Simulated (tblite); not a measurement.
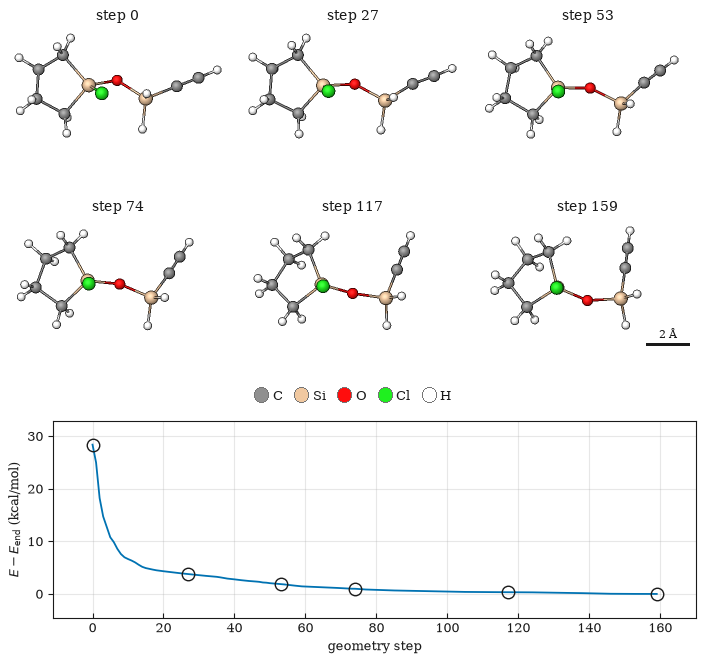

Frames of a relaxation of C6H11ClOSi2, marked on the history of the run. The picture is a ball-and-stick view, seen at a tilt.

These are results of tblite, GFN2-xTB geometry optimisation, gas phase, not measurements. 

What happens along the run?

The energy falls by 28.4 kcal/mol in 159 geometry steps. The atom that moves furthest after the best rigid fit is an H atom (3.10 Å). By element the largest moves are H 3.10 Å, C 2.19 Å, O 1.88 Å, Cl 1.05 Å, Si 0.88 Å. Some distances before and after: Cl–Si 3.120 → 4.214 Å, Si–Si 2.795 → 3.171 Å, O–Si 1.738 → 1.634 Å, O–Si 1.713 → 1.618 Å. Among the angles between lasting bonds that change: Si–O–Si 108.2° → 154.4°, H–Si–H 107.6° → 116.3°, O–Si–H 110.3° → 103.3°. Among other motions, torsion angles change about O–Si by about 125°, O–Si by about 120°. The run took 3.4 s on 1 thread of Arm Neoverse N1, on a shared host. From step 0 to 27: O and H atoms move most (0.59 Å), energy −24.6 kcal/mol. From step 27 to 53: an H atom moves most (0.80 Å), energy −1.91 kcal/mol. From step 53 to 74: an H atom moves most (0.82 Å), energy −0.89 kcal/mol. From step 74 to 117: an H atom moves most (0.72 Å), energy −0.65 kcal/mol. From step 117 to 159: an H atom moves most (0.75 Å), energy −0.34 kcal/mol.

```tsv
step	E − E(0), kcal/mol
0	0.00
1	-3.40
2	-10.17
3	-13.66
4	-15.66
5	-17.61
6	-18.54
7	-19.82
8	-20.80
9	-21.42
10	-21.75
18	-23.89
26	-24.54
34	-25.06
41	-25.69
49	-26.25
57	-26.81
65	-27.14
73	-27.39
81	-27.65
88	-27.78
96	-27.89
104	-27.99
112	-28.04
120	-28.07
128	-28.12
135	-28.20
143	-28.32
151	-28.38
159	-28.39
```
